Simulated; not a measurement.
## Bands, cutoff and cost in G0W0 for GaN (honeycomb monolayer)

How do accuracy and time trade against each other in G0W0 on GaN (honeycomb monolayer)?

Method: G0W0 on PBE, plane waves, PAW; PAW set soft_1.

**1. The structure**

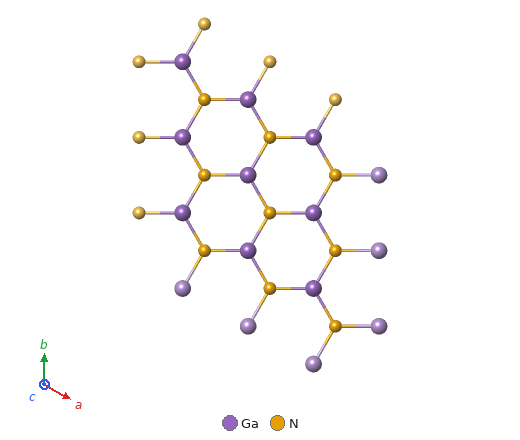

The starting structure, seen from above (gallium purple, nitrogen orange). 3×3×1 cells are drawn. Some periodic images of atoms are drawn too.

The cell holds 2 atoms: 1 Ga and 1 N. Cell: a = 3.212 Å, b = 3.212 Å, c = 23.200 Å, α = 90.0°, β = 90.0°, γ = 120.0°. Vacuum lies along c.

The structure was relaxed with PBE. The runs that relaxed it are not among those shown. The Coulomb interaction is cut off across the vacuum.

**2. 89 empty bands, screening to 33 eV**

G0W0 replaces the xc potential by the self-energy, built once from these orbitals. Only a window of levels is corrected, while the sums run over the empty bands that the input names. This step takes PAW set soft_1 files.

Input file input.yaml:

```yaml
crystal:
  lattice:
    - [3.2121602344, 0.0, 0.0]
    - [-1.6060801172, 2.781812364, 0.0]
    - [0.0, 0.0, 23.2]
  atoms:
    - { symbol: Ga, position: [0.3333333333, 0.6666666667, 0.4999998985] }
    - { symbol: "N", position: [0.6666666667, 0.3333333333, 0.5000001015] }
  periodic: [true, true, false]
kpoints:
  mp_grid: { grid: [9, 9, 1] }
hamiltonian:
  xc: pbe
  pseudopotentials: { kind: paw, paw: { folder: soft_1 } }
scf:
  occupations: { method: fixed }
gw:
  n_empty_bands: 89
  ecut_chi: 33.0
  qp_bands: [v2, c2]
  qp_kpoints: band_edges
  screening: { model: contour_deformation }
```

Run with:

```bash
$ dft run input.yaml --threads 3 --pin off --max-ram 92160MiB --backend cuda --events-out ev --progress --plain --runs-dir out --devices 1 --max-vram 13GiB
```

Numbers of over 12 decimals in the logs are rounded to 6 here.

What it wrote:

```text
Warning: the atoms were moved onto the symmetric positions of the space group found under crystal.symmetry.tolerance 1.0e-5 (fractional; no operation is sought that the atoms, as they stand in a round, miss by more than twice it, and no atom is moved by as much as it), and the run uses the moved positions. Before a round's move an operation carried an atom to 4.71e-6 Å from where it should land, the largest such dist [...]
GPUs: using 1 of 1 available (devices: 1).
Engine: dft, x86_64-unknown-linux-gnu
Pseudopotentials: kind: paw
Pseudopotential: Ga, paw, valence charge 13, recommended cutoff 420 eV (normal), soft_1/Ga.paw
Pseudopotential: N, paw, valence charge 5, recommended cutoff 420 eV (normal), soft_1/N.paw
Functional definition: PBE
  parameter kappa = 0.804
  parameter beta = 0.066725
  exchange = pbe_x(kappa = kappa, mu = beta*pi^2/3)
  correlation = pbe_c(beta = beta)
device memory: the entry about to start is reckoned to put 0.8 GiB on a device that reports 47.0 GiB free (of which the cap on the GPU budget leaves the run 13.0 GiB)
GPU FFT provider: cuFFT
GPU libraries: cuBLAS 13.8.2, cuFFT 12.4.0, cuSOLVER 12.3.4
Crystal: 2 atoms, lattice volume = 207.307 Å³
Basis set: ecut = 420 eV, 4085 PW (Γ)
Bands: 13, of which v1, the nominal top of the filled ones, is band 9 counted from 1 (8 counted from 0)
Symmetry: 12 space group operations
Space group: P-6m2 (ITA 187), of the structure as read, at distance tolerance 5.9e-5 Å
k-points: 12 of 81 (time reversal used)
Non-local potential: Ga, projectors of the file, l = 0: 2, l = 1: 2, l = 2: 3, l = 3: 1
Non-local potential: N, projectors of the file, l = 0: 2, l = 1: 2, l = 2: 1
PAW form: soft (Blöchl's): semilocal exchange-correlation on the pseudo side does not see the compensation charge
PAW one-centre angular grid: Ga, 590 points (default); XC on 64 Gauss nodes
PAW one-centre angular grid: N, 110 points (default); XC on 64 Gauss nodes
Initial density: superposition of atomic densities (neutral atoms: chi_scale 0, normalization atom)
Initial wavefunctions: pseudopotential atomic-orbital guess
GPU buffer pool allocated for 92160 grid points (all kernels)
GPU transforms: local potential and band sums: pruned to the plane-wave sphere, on 24×24×160
Functional: x = pbe(κ = 0.804, μ = 0.219515), c = pbe(β = 0.066725)
SCF iter   1: F=—  HF=-4170.025186 eV  |F-HF|=—  |Δ(HF+E_count)|=         —  Δρ=6.16e-2  dr2=1.02e1  ethr=3.10e-3  ⟨swp⟩=6.2  Hψ=929  notcnv=0  defer=22
preconditioner: auto → none  [insulator: Δε(μ)=4.308 eV  Ē_g=16.937 eV  n_scr=12 (ndim 8)  ℏωp=10.9 eV  f_vac=0.785  ε∞_Penn≈1.4]
SCF iter   2: F=—  HF=-4168.245310 eV  |F-HF|=—  |Δ(HF+E_count)|=    1.78e0  Δρ=4.73e-2  dr2=4.05e0  ethr=3.10e-3  ⟨swp⟩=4.0  Hψ=505  notcnv=0  defer=22
SCF iter   3: F=—  HF=-4167.227420 eV  |F-HF|=—  |Δ(HF+E_count)|=    1.02e0  Δρ=9.74e-3  dr2=1.16e-1  ethr=3.10e-3  ⟨swp⟩=3.1  Hψ=430  notcnv=0  defer=22
SCF iter   4: F=—  HF=-4167.229054 eV  |F-HF|=—  |Δ(HF+E_count)|=   1.63e-3  Δρ=3.98e-3  dr2=2.70e-2  ethr=6.44e-4  ⟨swp⟩=2.7  Hψ=409  notcnv=0  defer=24
SCF iter   5: F=—  HF=-4167.213380 eV  |F-HF|=—  |Δ(HF+E_count)|=   1.57e-2  Δρ=1.37e-3  dr2=5.05e-3  ethr=1.50e-4  ⟨swp⟩=3.0  Hψ=315  notcnv=0  defer=24
SCF iter   6: F=—  HF=-4167.212064 eV  |F-HF|=—  |Δ(HF+E_count)|=   1.32e-3  Δρ=6.84e-4  dr2=1.00e-3  ethr=2.80e-5  ⟨swp⟩=2.4  Hψ=256  notcnv=0  defer=24
SCF iter   7: F=—  HF=-4167.211750 eV  |F-HF|=—  |Δ(HF+E_count)|=   3.14e-4  Δρ=2.98e-5  dr2=1.97e-6  ethr=5.57e-6  ⟨swp⟩=2.7  Hψ=262  notcnv=0  defer=24
SCF iter   8: F=—  HF=-4167.211753 eV  |F-HF|=—  |Δ(HF+E_count)|=   3.06e-6  Δρ=1.47e-5  dr2=3.08e-7  ethr=1.10e-8  ⟨swp⟩=3.2  Hψ=361  notcnv=0  defer=24
SCF iter   9: F=-4167.211753 eV  HF=-4167.211753 eV  |F-HF|=3.26e-8  |Δ(HF+E_count)|=   1.24e-7  Δρ=3.72e-6  dr2=3.44e-8  ethr=5.56e-10  ⟨swp⟩=9.6  Hψ=940  notcnv=0
SCF 1 converged in 9 iterations: F = -4167.211753 eV  dr2 = 3.44e-8
  greatest PAW one-centre occupation: 0.996 electrons in one spin orbital (limit 2), on the Ga atom at site 0 (counted from 0), in its partial waves of l = 2
device memory: the entry about to start is reckoned to put 0.9 GiB on a device that reports 46.6 GiB free (of which the cap on the GPU budget leaves the run 13.0 GiB)
NSCF: frozen V_eff on 12 k-points, pencils in batches of 32, up to order 52
the band table was solved once the SCF had ended and its energy, with any forces and stress, was formed, with the checks that follow a solve (1442 applications of the Hamiltonian). They found nothing against the state; the energy, forces and stress were not computed again (output.eigenvalues in the input reference)
device memory: the entry about to start is reckoned to put 4.1 GiB on a device that reports 45.7 GiB free (of which the cap on the GPU budget leaves the run 13.0 GiB)
NSCF: frozen V_eff on 12 k-points
G₀W₀ screening: q 1/12
[... further progress lines ...]
device memory: the entry about to start is reckoned to put 0.5 GiB on a device that reports 37.6 GiB free (of which the cap on the GPU budget leaves the run 13.0 GiB)
NSCF: frozen V_eff on 1 k-points
SCF converged after 9 iterations
Free energy (F): -4167.211753 eV
Harris-Foulkes:  -4167.211753 eV  (|F-HF|=3.26e-8)
Internal energy: -4167.211753 eV  (E = F + TS)
E sigma→0 (E₀):  -4167.211753 eV
Fermi energy:    -5.293605 eV
--- Per-component energies (eV) ---
  E_band       = -269.322893
  E_kinetic    = 238.257006
  E_local      = -18785.979422  (includes V_loc(G=0)·N_el)
  E_nonlocal   = -55.988024
  E_hartree    = 9447.843277
  E_xc         = -121.207367
  E_vxc        = -129.227392  (∫ρ·V_xc dr)
  E_paw        = -2122.310172  (= ΣΔE_a)
  E_vpaw       = -432.075759  (= ΣTr[D̂ρ^β])
  E_aug_tail   = 0.000676  (compensation charges beyond the density's cutoff)
  E_ewald      = 7232.172273
  E_smearing   = -0.000000  (= −TS)
  E_closure    = 0.000000  (closes the sum)
  Σ components = -4167.211753   (vs F -4167.211753, Δ=0.00e0)
--- Band table (eV; the first three rows and the last of 12) ---
  k-point 0: bands = [... 5 lower, -17.7567, -7.8612, -5.5922, -5.5922, -3.1382, -0.5239 (-0.5276°), -0.1405, 0.6263]
  k-point 1: bands = [... 5 lower, -17.6894, -7.6680, -6.5984, -5.8362, -2.4210, -0.3594 (-0.3618°), 0.1635, 0.8194]
  k-point 2: bands = [... 5 lower, -17.4702, -8.3579, -7.1258, -6.4015, -1.3743, -0.0069 (-0.0073°), 0.9339, 1.3602]
  k-point 11: bands = [... 5 lower, -16.2239, -10.8419, -9.5338, -5.2936, -0.2254, 2.0874, 3.5797, 4.0466]
  ° read free of the cell's end (the report's vacuum.weakly_bound_levels)
--- G₀W₀: contour deformation, 6 samples at zero and on the imaginary axis and 3 off it, 81 q-points, 89 empty bands' worth ---
  eigenvalues of the whole cell's RPA ε∞ on this k-mesh (on a slab, of 1 + 4πα/V) = 1.1019, 1.7488, 1.7488; static W/v taken at q = 0 is 0.746375
  bands read: the sum over 98 bands ends inside a degenerate multiplet in 1 slot, whose members it reads at an even weight; the widest, k=0: bands 98 to 99 (counted from 1) at 1/2 each
  gw.qp_kpoints: band_edges: 8 of 12 stored k-points solved, in 1 pass; an edge of the gap read off the rows below is read off those points alone
    valence top: of the k-points left out ik 7 came nearest to being solved in a further pass, in band 9 (counted from 1, as in the quasiparticle table): it holds the edge there only if its correction is more favourable than any solved in that band by at least 0.579 eV; those differ by 0.288 eV
    conduction bottom: of the k-points left out ik 5 came nearest to being solved in a further pass, in band 10 (counted from 1, as in the quasiparticle table): it holds the edge there only if its correction is more favourable than any solved in that band by at least 1.543 eV; those differ by 0.192 eV
  `?` marks the rows in doubt; gw_qp.tsv's column doubts and the gw_qp event give each row's grounds
    ik  band        ε_KS         Σx   Σc(E_QP)       V_xc       Z   E_QP_lin       E_QP  E_QP is
     0     8     -5.5922   -24.3638     3.0699   -20.6201  0.7695    -6.2759    -6.2659  root
     0     9     -5.5922   -24.3638     3.0699   -20.6201  0.7695    -6.2759    -6.2659  root
     0    10     -3.1382    -8.7378    -2.6325   -12.5234  0.8190    -1.9572    -1.9851  root
     0    11     -0.5239    -2.2004    -1.3012    -4.1296  0.8770     0.1107     0.1040  root
     1     8     -6.5984   -23.3542     3.0149   -19.5518  0.7610    -7.4025    -7.3858  root
     1     9     -5.8362   -24.0337     3.1283   -20.2183  0.7668    -6.5341    -6.5233  root
     1    10     -2.4210    -8.7684    -2.4418   -12.3847  0.8134    -1.2149    -1.2466  root
     1    11     -0.3594    -2.5768    -1.4254    -4.7094  0.8677     0.3574     0.3478  root
     3     8     -6.9767   -22.5574     3.4181   -18.4421  0.7532    -7.6867    -7.6738  root
     3     9     -6.3710   -19.1399     3.2954   -14.9195  0.7408    -7.3236    -7.2960  root
     3    10     -0.5030    -7.8108    -3.0199   -12.1756  0.8022     0.8965     0.8419  root
     3    11     -0.0117    -5.8412    -2.6778    -9.7712  0.8008     1.2858     1.2405  root
     4     8     -7.3240   -22.0888     3.5066   -17.8981  0.7490    -8.0208    -8.0079  root
     4     9     -5.7343   -20.2308     3.2665   -16.1527  0.7467    -6.5644    -6.5459  root
     4    10     -0.4361    -5.4683    -2.8973    -9.5461  0.8056     0.7816     0.7444  root
     4    11     -0.0996    -9.0070    -3.3230   -13.8341  0.7978     1.4747     1.4045  root
     6     8     -7.1243   -22.3866     3.3949   -18.2530  0.7507    -7.8784    -7.8630  root
     6     9     -6.6441   -18.7844     3.3365   -14.4858  0.7374    -7.6378    -7.6062  root
     6    10     -0.5635    -7.0444    -2.7751   -11.0524  0.8044     0.7155     0.6693  root
     6    11      0.0931    -5.4353    -2.4636    -9.1060  0.8070     1.3410     1.3002  root
     8     8     -7.9180   -21.5266     3.5869   -17.2059  0.7408    -8.6689    -8.6517  root
     8     9     -5.5619   -20.5718     3.2694   -16.5265  0.7477    -6.3543    -6.3378  root
     8    10     -0.4512    -5.2813    -2.9655    -9.4210  0.8060     0.7599     0.7231  root
     8    11      0.5513    -9.3534    -3.4698   -14.4128  0.7854     2.2365     2.1409  root
    10     8     -8.8822   -20.7300     3.8120   -16.1262  0.7200    -9.6992    -9.6739  root
    10     9     -5.4780   -20.6768     3.2540   -16.6613  0.7483    -6.2552    -6.2395  root
    10    10     -0.2563    -5.4172    -3.0542    -9.7086  0.8008     1.0243     0.9809  root
    10    11      1.5169    -8.8677    -3.7110   -14.1851  0.7597     3.2608     3.1232  root ?
    11     8     -9.5338   -20.0918     4.0162   -15.2597  0.7047   -10.3814   -10.3497  root
    11     9     -5.2936   -21.0767     3.2633   -17.0944  0.7492    -6.0260    -6.0125  root
    11    10     -0.2254    -5.2396    -3.1660    -9.6559  0.8000     1.0713     1.0249  root
    11    11      2.0874    -9.4951    -4.0737   -15.3099  0.7382     3.9936     3.8286  root ?
```

Wall time 16 s (1 × NVIDIA H100 80GB HBM3 (shared by 6 runs) with 3 threads of AMD EPYC 7R13 (Zen 3), shared host); peak memory 1.1 GiB.

In the SCF lines HF is the Harris–Foulkes energy and dr2 the Hartree energy of the density residual, in eV; the loop may stop once dr2 is under the threshold and the program's other checks hold. Hψ counts applications of the Hamiltonian.

This step gave:

- bands summed: 98
- plane waves in the screening matrix: 99
- q-points in the mesh: 81
- G0W0 gap on the mesh: 4.027 eV
- k of the valence top: 0.3333, 0.3333, 0
- k of the conduction bottom: 0, 0, 0
- starting gap on the mesh: 2.155 eV
- Z at the valence top: 0.7492
- Z at the conduction bottom: 0.8190
- least direct G0W0 gap on the computed points: 4.281 eV

The gap on the mesh goes from 2.16 eV to 4.03 eV, a correction of +1.87 eV. Between the two edge states, bare exchange in place of the xc potential would open the gap by 7.77 eV, and correlation takes back 5.90 eV.

**3. 252 empty bands, screening to 66 eV**

Another rung: the empty bands reach about as high as the screening cutoff, so the two stay in balance.

Changes to input.yaml since step 2:

```diff
@@ -17,4 +17,4 @@
 gw:
-  n_empty_bands: 89
-  ecut_chi: 33.0
+  n_empty_bands: 252
+  ecut_chi: 66.0
   qp_bands: [v2, c2]
```

What it wrote:

```text
[...]
GPUs: using 1 of 1 available (devices: 1).
[...]
GPU FFT provider: cuFFT
GPU libraries: cuBLAS 13.8.2, cuFFT 12.4.0, cuSOLVER 12.3.4
Crystal: 2 atoms, lattice volume = 207.307 Å³
Basis set: ecut = 420 eV, 4085 PW (Γ)
Bands: 13, of which v1, the nominal top of the filled ones, is band 9 counted from 1 (8 counted from 0)
Symmetry: 12 space group operations
[...]
k-points: 12 of 81 (time reversal used)
[...]
GPU buffer pool allocated for 92160 grid points (all kernels)
[...]
SCF iter   1: F=—  HF=-4170.025186 eV  |F-HF|=—  |Δ(HF+E_count)|=         —  Δρ=6.16e-2  dr2=1.02e1  ethr=3.10e-3  ⟨swp⟩=6.2  Hψ=929  notcnv=0  defer=22
[...]
SCF iter   9: F=-4167.211753 eV  HF=-4167.211753 eV  |F-HF|=3.26e-8  |Δ(HF+E_count)|=   1.24e-7  Δρ=3.72e-6  dr2=3.44e-8  ethr=5.56e-10  ⟨swp⟩=9.6  Hψ=940  notcnv=0
SCF 1 converged in 9 iterations: F = -4167.211753 eV  dr2 = 3.44e-8
[...]
NSCF: frozen V_eff on 12 k-points, pencils in batches of 32, up to order 52
[...]
NSCF: frozen V_eff on 12 k-points
G₀W₀ screening: q 1/12
[... further progress lines ...]
[...]
SCF converged after 9 iterations
Free energy (F): -4167.211753 eV
[...]
Internal energy: -4167.211753 eV  (E = F + TS)
E sigma→0 (E₀):  -4167.211753 eV
Fermi energy:    -5.293605 eV
[...]
--- Band table (eV; the first three rows and the last of 12) ---
  k-point 0: bands = [... 5 lower, -17.7567, -7.8612, -5.5922, -5.5922, -3.1382, -0.5239 (-0.5276°), -0.1405, 0.6263]
  k-point 1: bands = [... 5 lower, -17.6894, -7.6680, -6.5984, -5.8362, -2.4210, -0.3594 (-0.3618°), 0.1635, 0.8194]
  k-point 2: bands = [... 5 lower, -17.4702, -8.3579, -7.1258, -6.4015, -1.3743, -0.0069 (-0.0073°), 0.9339, 1.3602]
  k-point 11: bands = [... 5 lower, -16.2239, -10.8419, -9.5338, -5.2936, -0.2254, 2.0874, 3.5797, 4.0466]
  ° read free of the cell's end (the report's vacuum.weakly_bound_levels)
[...]
0     8     -5.5922   -24.3638     2.8730   -20.6201  0.7614    -6.4795    -6.4629  root
     0     9     -5.5922   -24.3638     2.8730   -20.6201  0.7614    -6.4795    -6.4629  root
     0    10     -3.1382    -8.7378    -2.7031   -12.5234  0.8135    -2.0330    -2.0557  root
     0    11     -0.5239    -2.2004    -1.3548    -4.1296  0.8760     0.0556     0.0504  root
     1     8     -6.5984   -23.3542     2.8522   -19.5518  0.7543    -7.5733    -7.5486  root
     1     9     -5.8362   -24.0337     2.9248   -20.2183  0.7592    -6.7450    -6.7268  root
     1    10     -2.4210    -8.7684    -2.5410   -12.3847  0.8084    -1.3212    -1.3457  root
     1    11     -0.3594    -2.5768    -1.4908    -4.7094  0.8664     0.2896     0.2824  root
[...]
10    11      1.5169    -8.8677    -3.9330   -14.1851  0.7543     2.9921     2.9012  root
    11     8     -9.5338   -20.0918     3.7840   -15.2597  0.7051   -10.6355   -10.5819  root
    11     9     -5.2936   -21.0767     3.0887   -17.0944  0.7402    -6.2082    -6.1872  root
    11    10     -0.2254    -5.2396    -3.4324    -9.6559  0.7966     0.7844     0.7584  root
    11    11      2.0874    -9.4951    -4.3282   -15.3099  0.7324     3.6834     3.5740  root ?
```

Elapsed: 21 s, on 1 × NVIDIA H100 80GB HBM3 (shared by 6 runs) with 3 threads; peak memory 1.4 GiB; 26 s of CPU time.

This step gave:

```
bands summed                                 : 261
plane waves in the screening matrix          : 247
q-points in the mesh                         : 81
G0W0 gap on the mesh                         : 4.132 eV
k of the valence top                         : 0.3333, 0.3333, 0
k of the conduction bottom                   : 0, 0, 0
starting gap on the mesh                     : 2.155 eV
Z at the valence top                         : 0.7402
Z at the conduction bottom                   : 0.8135
least direct G0W0 gap on the computed points : 4.407 eV
```

Against the run with 9×9×1 mesh, 89 empty bands, screening to 33 eV, PAW set soft_1 files, the gap moves by +0.10 eV.

**4. 543 empty bands, screening to 110 eV**

Changes to input.yaml since step 3:

```diff
@@ -16,5 +16,6 @@
   occupations: { method: fixed }
+  convergence: { dr2_threshold: 1.0e-10 }
 gw:
-  n_empty_bands: 252
-  ecut_chi: 66.0
+  n_empty_bands: 543
+  ecut_chi: 110.0
   qp_bands: [v2, c2]
```

What it wrote:

```text
[...]
GPUs: using 1 of 1 available (devices: 1).
[...]
GPU FFT provider: cuFFT
GPU libraries: cuBLAS 13.8.2, cuFFT 12.4.0, cuSOLVER 12.3.4
Crystal: 2 atoms, lattice volume = 207.307 Å³
Basis set: ecut = 420 eV, 4085 PW (Γ)
Bands: 13, of which v1, the nominal top of the filled ones, is band 9 counted from 1 (8 counted from 0)
Symmetry: 12 space group operations
[...]
1    11     -0.3595    -2.5770    -1.5535    -4.7098  0.8664     0.2252     0.2197  root
[...]
11     8     -9.5341   -20.0918     3.6091   -15.2597  0.7036   -10.8335   -10.7572  root
    11     9     -5.2940   -21.0769     2.8851   -17.0944  0.7359    -6.4244    -6.3913  root
    11    10     -0.2256    -5.2395    -3.5395    -9.6559  0.7979     0.6709     0.6512  root
    11    11      2.0871    -9.4951    -4.5185   -15.3101  0.7318     3.4640     3.3836  root
[key lines of the parts left out:]
SCF converged after 12 iterations
Free energy (F): -4167.211753 eV
Fermi energy:    -5.293962 eV
```

The job ended after 31 s (1 × NVIDIA H100 80GB HBM3 (shared by 6 runs) with 3 threads; peak memory 2.3 GiB).

Numbers from this step:

```
bands summed                                 : 552
plane waves in the screening matrix          : 549
G0W0 gap on the mesh                         : 4.248 eV
k of the valence top                         : 0.3333, 0.3333, 0
k of the conduction bottom                   : 0, 0, 0
starting gap on the mesh                     : 2.156 eV
least direct G0W0 gap on the computed points : 4.551 eV
```

Against the run with 9×9×1 mesh, 252 empty bands, screening to 66 eV, PAW set soft_1 files, the gap moves by +0.12 eV.

[end of part 1 of 2]

[Paths, hosts, dates, memory and timing lines, banners, echoed tables and standing remarks are left out of the program output.]

[Logs are printed without paths, hosts, clocks, repeated set-up lines and the standing remarks that a program may print on its own settings, such as how far it seeks lower states.]

[Runs of the session that timed out or met a known fault of the program may be left out.]

[Cells called generated may have been cut or substituted from an entry of the Crystallography Open Database or the Materials Project.]

[Hosts, paths, dates, database ids (printed as entryN), source tags and the programs' standing remarks are cut or masked in the printed files.]
